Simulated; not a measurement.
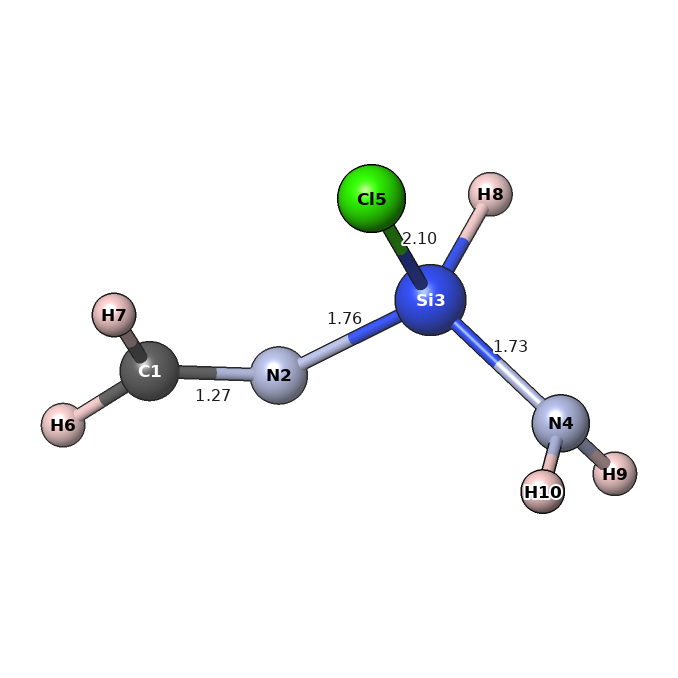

Bond lengths are marked in Å; every bond is drawn as one stick. Computed geometry: PBE-D4/def2-SVP optimisation. No frequency run is at hand to confirm it as a minimum.

**Which of the marked bonds are single, double, triple or aromatic?**

C1–N2 double; N2–Si3 single; Si3–N4 single; Si3–Cl5 single.

**Write the SMILES.**

C=N[Si@H](N)Cl

Timing: a run of the calculation behind this (10 atoms in its input) took 16 s on 4 threads of Arm Neoverse V2. The host was shared with other jobs. The program was a development build.
